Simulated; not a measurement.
**CrTe: single-point calculation**

CrTe (2 atoms in the cell), computed with DFT PBEsol, spin-orbit coupling, plane waves, PAW.

The structure was built on a prototype by a generator; it need not be a known phase. It belongs to a series of runs on one base structure; here: spin-orbit coupling, moments along [1, 1, 0]. Figures and captions count atoms from 1; the log counts them from 0 in places.

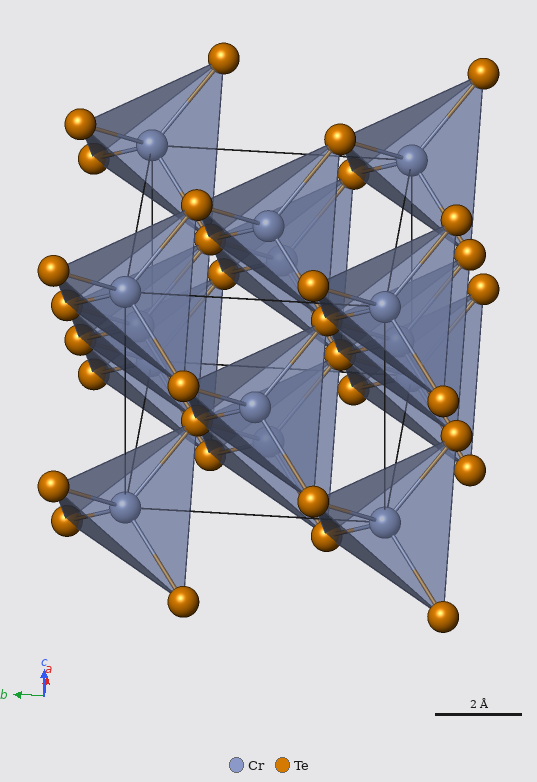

The input geometry (polyhedral view of the cell 4 times as large as that of the calculation, set on its symmetry axes, seen at an oblique angle; polyhedra are completed across the faces of the cell). An atom can appear more than once, as a periodic image.

Results in brief:

```csv
quantity,value
outcome,converged
space group (tolerance 0.01 Å),F-43m (216)
electrons treated,30
free energy,−10252.8257 eV
Fermi energy,8.276 eV
gap on the k-point mesh,none (metallic)
net moment of the cell,4.00 μB
integrated absolute moment,4.32 μB
pressure,0.03 GPa
largest force (length of the vector),0.001 eV/Å
hardware,"4 threads of Intel Xeon (Sapphire Rapids), 16 GiB of memory available, shared host"
wall time,31 s (CPU time 2 min)
peak memory,1.5 GiB
```

Notes:

The program warns: the SCF threshold is looser than advised for the printed stress.

Input file:
```yaml
crystal:
  lattice:
    - [0.0, 3.0720964409, 3.0720964409]
    - [3.0720964409, 0.0, 3.0720964409]
    - [3.0720964409, 3.0720964409, 0.0]
  atoms:
    - { symbol: Cr, position: [0.0, 0.0, 0.0], spin: 3.91, spin_axis: [1.0, 1.0, 0.0] }
    - { symbol: Te, position: [0.25, 0.25, 0.25] }
basis:
  ecutwfc: 420
  ecutrho_ratio: 4
kpoints:
  mp_grid: { grid: [10, 10, 10] }
hamiltonian:
  xc: pbesol
scf:
  occupations: { method: gaussian, width: 0.05 }
  lower_state_search: "off"
  convergence: { dr2_threshold: 1.0e-09 }
output:
  forces: true
  stress: true
  eigenvalues: true
  populations: true
magnetization:
  noncollinear: true
  spin_orbit: true
checkpoint:
  read: start.run
  write: ck
  compress: false
  write_wavefunctions: false
  write_every: 100000
```

Launched with:
```bash
dft run input.yaml --threads 4 --pin off --max-ram 9216MiB --backend cpu --events-out ev --progress --plain --runs-dir out
```

Output:
```
Warning: output.stress: scf.convergence.dr2_threshold = 1e-9 eV is looser than the 2e-10 eV advised for a printed stress (1e-10 eV for each atom of the cell: 2). What an SCF threshold leaves in a stress goes as its square root, and in the free energy as the threshold itself, and one threshold admits the most on a small cell: of the crystals measured, under no hybrid functional and no lock of the moments, on runs that ended without the residual-converged pass, on stresses that held no estimate of that error, the worst erred by over 100 MPa in a component at 1e-7 eV an atom and by under 5 at 1e-10. Set scf.convergence.dr2_threshold to 2e-10 eV or tighter. The threshold is an SCF's pass mark: one that does not reach it within its budget of iterations ends unconverged, or closes short of it on a stop that the run arms, and scf.convergence.dr2_threshold's page says what that costs each kind of run
Warning: checkpoint.read: spin treatment differs: saved collinear, current noncollinear; the saved charge density seeds this run and the saved magnetisation is carried along the axis that this deck's starting moments share; the saved density holds an absolute magnetisation of 4.3e0 μB; saved orbitals and DFT+U occupations are not carried; the saved PAW projector densities are carried along that axis
Engine: dft, x86_64-unknown-linux-gnu
Pseudopotentials: kind: paw_fr
Pseudopotential: Cr, paw_fr, valence charge 14, recommended cutoff 420 eV (normal), Cr.paw#standard-fr
Pseudopotential: Te, paw_fr, valence charge 16, recommended cutoff 420 eV (normal), Te.paw#standard-fr
Functional definition: PBEsol
  exchange = pbesol_x
  correlation = pbesol_c
Crystal: 2 atoms, lattice volume = 57.988 Å³
Basis set: ecut = 420 eV, 1139 PW (Γ), exchange–correlation on 60×60×60 points (8 copies of the dense FFT grid, shifted against one another)
Bands: 38, of which v1, the nominal top of the filled ones, is band 30 counted from 1 (29 counted from 0)
Symmetry: 2 space group operations + 2 with time reversal
Magnetic group: BNS 44.231 (UNI 329), of the structure as read, at distance tolerance 3.9e-5 Å
k-points: 305 of 1000 (time reversal used)
Projection manifold: j_resolved (fully-relativistic pseudo-atomic orbitals)
Non-local potential: Cr, projectors of the file, l = 0: 3, l = 1: 4, l = 2: 6, l = 3: 2
Non-local potential: Te, projectors of the file, l = 0: 2, l = 1: 4, l = 2: 4, l = 3: 4
PAW form: soft (Blöchl's): semilocal exchange-correlation on the pseudo side does not see the compensation charge
PAW frozen core: Cr, regenerated for the run's functional, and the local potential with it (the file was generated under x = pbe(κ = 0.804, μ = 0.2195149727645171), c = pbe(β = 0.06672455060314922))
PAW frozen core: Te, regenerated for the run's functional, and the local potential with it (the file was generated under x = pbe(κ = 0.804, μ = 0.2195149727645171), c = pbe(β = 0.06672455060314922))
PAW one-centre angular grid: Cr, 590 points (default); XC on 64 Gauss nodes
PAW one-centre angular grid: Te, 590 points (default); XC on 64 Gauss nodes
Initial density: read from a saved state, or passed on in memory by an earlier SCF of this step, an earlier step, the calling program or the single point that the run made first
Starting moments: Σ|m| = 3.91 μB on 1 of 2 sites; this step starts from the density that it was given
Initial wavefunctions: pseudopotential atomic-orbital guess
Functional: x = pbesol(κ = 0.804, μ = 0.12345679012345678), c = pbesol(β = 0.046)
iter 1 solved again at ethr=6.48e-6 eV; its pass at ethr=3.10e-3 eV (dr2=1.95e-3 eV) is discarded
SCF iter   1: F=—  HF=-10252.825823 eV  |F-HF|=—  |Δ(HF+E_count)|=         —  Δρ=2.51e-3  dr2=4.50e-4  dr2_m=6.60e-6  ethr=6.48e-6  |M|=4.00e0 ∫|m|=4.32e0 μB  |m|>n=0.0e0 m-floor=0.0e0 τ_xc=1.1e-14 mc-row=0.0e0  β_m=0.30  ⟨swp⟩=2.5  Hψ=84777  notcnv=0
preconditioner: auto → Kerker (q_TF=auto, 2.444 Å⁻¹)  [metal: Δε(μ)=0.005 eV  Ē_g=6.353 eV  σ=0.050 eV  W_gap=0.06  n_scr=14 (ndim 8)  ℏωp=16.9 eV  f_vac=0.069  D(μ)=1.49/eV (n_scr^D=14)]
spin=Noncollinear: Kerker preconditioning applied to the charge; magnetization (m_x, m_y, m_z) channels mix plain (no charge-response kernel on spin).
SCF iter   2: F=—  HF=-10252.825774 eV  |F-HF|=—  |Δ(HF+E_count)|=   4.87e-5  Δρ=1.79e-3  dr2=2.62e-4  dr2_m=3.35e-6  ethr=1.50e-6  |M|=4.00e0 ∫|m|=4.32e0 μB  |m|>n=0.0e0 m-floor=0.0e0 τ_xc=4.4e-4 mc-row=0.0e0  β_m=0.62  ⟨swp⟩=1.0  Hψ=11591  notcnv=0
SCF iter   3: F=—  HF=-10252.825746 eV  |F-HF|=—  |Δ(HF+E_count)|=   2.81e-5  Δρ=1.88e-4  dr2=2.57e-5  dr2_m=2.36e-6  ethr=8.73e-7  |M|=4.00e0 ∫|m|=4.32e0 μB  |m|>n=0.0e0 m-floor=0.0e0 τ_xc=1.6e-3 mc-row=0.0e0  β_m=0.70  ⟨swp⟩=2.0  Hψ=20748  notcnv=0
SCF iter   4: F=—  HF=-10252.825747 eV  |F-HF|=—  |Δ(HF+E_count)|=   7.50e-7  Δρ=8.58e-5  dr2=4.30e-6  dr2_m=1.28e-7  ethr=8.56e-8  |M|=4.00e0 ∫|m|=4.32e0 μB  |m|>n=0.0e0 m-floor=0.0e0 τ_xc=1.7e-3 mc-row=0.0e0  β_m=0.68  ⟨swp⟩=2.0  Hψ=14645  notcnv=0
SCF iter   5: F=—  HF=-10252.825741 eV  |F-HF|=—  |Δ(HF+E_count)|=   5.46e-6  Δρ=3.20e-5  dr2=6.95e-7  dr2_m=3.80e-8  ethr=1.43e-8  |M|=4.00e0 ∫|m|=4.32e0 μB  |m|>n=0.0e0 m-floor=0.0e0 τ_xc=1.8e-3 mc-row=0.0e0  β_m=0.73  ⟨swp⟩=2.1  Hψ=20716  notcnv=0
SCF iter   6: F=—  HF=-10252.825741 eV  |F-HF|=—  |Δ(HF+E_count)|=   1.76e-7  Δρ=1.17e-5  dr2=1.45e-7  dr2_m=4.72e-9  ethr=2.32e-9  |M|=4.00e0 ∫|m|=4.32e0 μB  |m|>n=0.0e0 m-floor=0.0e0 τ_xc=1.8e-3 mc-row=0.0e0  β_m=0.87  ⟨swp⟩=2.0  Hψ=14631  notcnv=0
SCF iter   7: F=—  HF=-10252.825741 eV  |F-HF|=—  |Δ(HF+E_count)|=   5.21e-9  Δρ=3.33e-6  dr2=1.33e-8  dr2_m=9.12e-11  ethr=4.84e-10  |M|=4.00e0 ∫|m|=4.32e0 μB  |m|>n=0.0e0 m-floor=0.0e0 τ_xc=1.8e-3 mc-row=0.0e0  β_m=0.93  ⟨swp⟩=2.0  Hψ=14168  notcnv=0
SCF iter   8: F=—  HF=-10252.825741 eV  |F-HF|=—  |Δ(HF+E_count)|=   5.57e-9  Δρ=1.41e-6  dr2=1.59e-9  dr2_m=3.02e-11  ethr=4.42e-11  |M|=4.00e0 ∫|m|=4.32e0 μB  |m|>n=0.0e0 m-floor=0.0e0 τ_xc=1.8e-3 mc-row=0.0e0  β_m=0.97  ⟨swp⟩=2.0  Hψ=14845  notcnv=0
SCF iter   9: F=-10252.825741 eV  HF=-10252.825741 eV  |F-HF|=7.28e-12  |Δ(HF+E_count)|=  9.13e-10  Δρ=3.37e-7  dr2=8.75e-11  dr2_m=5.16e-12  ethr=3.33e-12  |M|=4.00e0 ∫|m|=4.32e0 μB  |m|>n=0.0e0 m-floor=0.0e0 τ_xc=1.8e-3 mc-row=0.0e0  ⟨swp⟩=4.3  Hψ=35416  notcnv=0
SCF 1 converged in 9 iterations: F = -10252.825741 eV  dr2 = 8.75e-11
  greatest PAW one-centre occupation: 1.000 electrons in one spin orbital (limit 2), on the Cr atom at site 0 (counted from 0), in its partial waves of l = 0
SCF converged after 9 iterations
Magnetization: |M| = 4.0040 μB,  M = (+2.8312, +2.8312, +0.0000) μB
Absolute magnetization: 4.3201 μB (∫|m|, with the PAW one-centre terms)
  site 0: m = (+2.5166, +2.5166, +0.0000) μB, |m| = 3.5590 μB  (R = 1.10 Å)
  site 1: m = (-0.0833, -0.0833, +0.0000) μB, |m| = 0.1178 μB  (R = 1.10 Å)
Free energy (F): -10252.825741 eV
Harris-Foulkes:  -10252.825741 eV  (|F-HF|=7.28e-12)
Internal energy: -10252.823878 eV  (E = F + TS)
E sigma→0 (E₀):  -10252.824810 eV
Entropy (-TS):   -0.001863 eV (-0.931 meV/atom)
Fermi energy:    8.275606 eV
--- Per-component energies (eV) ---
  E_band       = -561.076886
  E_kinetic    = 523.059543
  E_local      = -3415.883074  (includes V_loc(G=0)·N_el)
  E_nonlocal   = -219.348132
  E_hartree    = 1728.935468
  E_xc         = -259.479427
  E_vxc        = -278.374998  (∫ρ·V_xc dr)
  E_paw        = -5761.246615  (= ΣΔE_a)
  E_vpaw       = -628.401026  (= ΣTr[D̂ρ^β])
  E_aug_tail   = 0.000175  (compensation charges beyond the density's cutoff)
  E_ewald      = -2849.400907
  E_core_change = 0.539091  (= ΣΔE_core)
  E_smearing   = -0.001863  (= −TS)
  E_closure    = -0.000000  (closes the sum)
  Σ components = -10252.825741   (vs F -10252.825741, Δ=0.00e0)
--- Forces (eV/Å), atoms counted from 1 ---
  atom   1  Cr    -0.00000000     0.00000000     0.00058347
  atom   2  Te    -0.00000000     0.00000000    -0.00058330
  max |Σ_I F_I| component: 1.76e-7 eV/Å
--- Stress (GPa, compression-positive) ---
        0.034671      -0.002290       0.000000
       -0.002290       0.034671      -0.000000
        0.000000      -0.000000       0.032417
  P = ⅓ Tr σ = 0.0339 GPa (0.339 kbar)
--- Band table (eV; the first three rows and the last of 305) ---
  k-point 0: bands = ["-64.2390", "-60.5997", "-36.1576", "-35.8269", "-35.4140", "-32.4300", "-32.1038", "-31.8228", "-29.3127", "-29.3082", "-29.3021", "-29.2973", "-27.8548", "-27.8479", "-27.8427", "-27.8381", "-27.8291", "-27.8245", "-3.8256", "-3.7395", "4.7500", "4.8690", "5.0672", "5.8377", "6.0511", "6.2444", "6.7637", "6.7639", "9.9142", "9.9576", "9.9597", "10.0601", "10.0966", "10.2825", "10.9030", "12.1679", "12.2624", "12.3475"]
  k-point 1: bands = ["-64.2390", "-60.5997", "-36.1576", "-35.8269", "-35.4140", "-32.4299", "-32.1037", "-31.8228", "-29.3127", "-29.3084", "-29.3023", "-29.2974", "-27.8548", "-27.8480", "-27.8428", "-27.8381", "-27.8292", "-27.8245", "-3.7633", "-3.6826", "4.6838", "4.8021", "5.0685", "5.7278", "5.9180", "6.2255", "6.7527", "6.7565", "9.2538", "9.8079", "9.9264", "9.9304", "10.0913", "10.7316", "11.1171", "11.9705", "12.0815", "12.2109"]
  k-point 2: bands = ["-64.2390", "-60.5997", "-36.1577", "-35.8271", "-35.4141", "-32.4298", "-32.1034", "-31.8225", "-29.3130", "-29.3088", "-29.3028", "-29.2975", "-27.8549", "-27.8484", "-27.8431", "-27.8382", "-27.8293", "-27.8245", "-3.5915", "-3.5266", "4.3115", "4.7413", "5.1000", "5.2374", "5.8721", "6.2227", "6.7398", "6.7490", "8.3845", "9.4835", "9.7307", "9.8764", "9.8851", "10.9676", "11.1188", "11.8023", "11.9098", "11.9806"]
  k-point 304: bands = ["-64.2390", "-60.5997", "-36.1577", "-35.8269", "-35.4141", "-32.4298", "-32.1038", "-31.8224", "-29.3138", "-29.3076", "-29.3024", "-29.2977", "-27.8551", "-27.8485", "-27.8427", "-27.8380", "-27.8290", "-27.8249", "-3.6642", "-3.5927", "4.4632", "4.8746", "4.9999", "5.4355", "6.0070", "6.0793", "6.7220", "6.7674", "8.8284", "9.3156", "9.8204", "9.8979", "9.9641", "11.2283", "11.2529", "11.4967", "12.1287", "12.1698"]
--- Löwdin populations: 2 sites ---
  site symbol       q [e]
     0     Cr     13.4723
     1     Te     16.3839
  spilling = 0.004793 (of n_electrons = 30.000000)
```

File populations.tsv:
```
# site	symbol	l	j	q
# orbitals = lowdin
# n_electrons = 30.000000
# spilling = 0.004793
0	Cr	0_3S	0.5	1.995835
0	Cr	0_4S	0.5	0.588411
0	Cr	1_3P	0.5	1.998498
0	Cr	1_3P	1.5	3.996964
0	Cr	2_3D	1.5	2.003135
0	Cr	2_3D	2.5	2.889478
1	Te	0_5S	0.5	1.766111
1	Te	1_5P	0.5	1.598984
1	Te	1_5P	1.5	3.021495
1	Te	2_4D	1.5	3.998988
1	Te	2_4D	2.5	5.998323
```

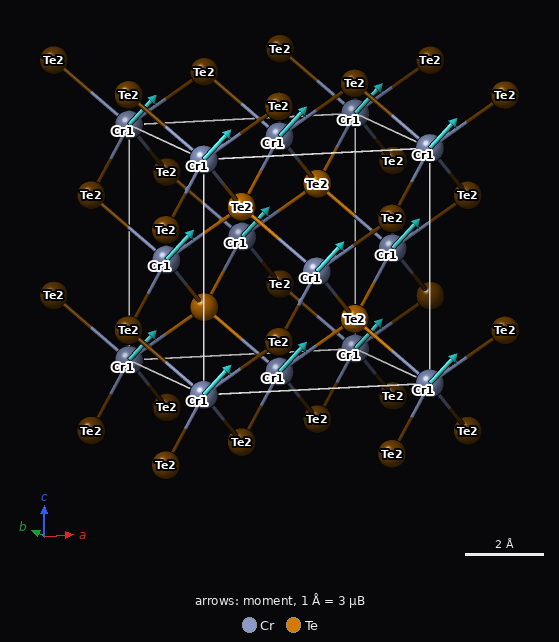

Magnetic moments of the sites as teal arrows (ball-and-stick view of the cell 4 times as large as that of the calculation, set on its symmetry axes, seen slightly off an axis; neighbours outside the cell are drawn fainter; atoms are numbered from 1 in the order of the input); small moments hardly show. Site moments: Cr1 (3.33 μB). They are counted near the atoms and needn't add up to the moment of the cell.

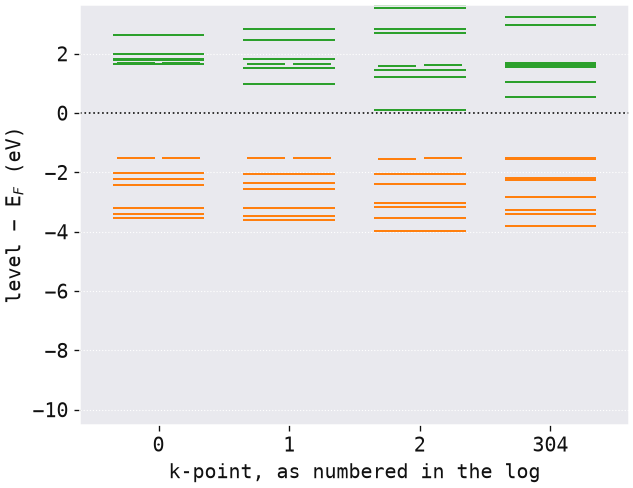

Kohn–Sham levels near the Fermi level (dotted) at the few k-points that the log prints; levels within 0.02 eV of each other stand side by side. The system is metallic on the full mesh.
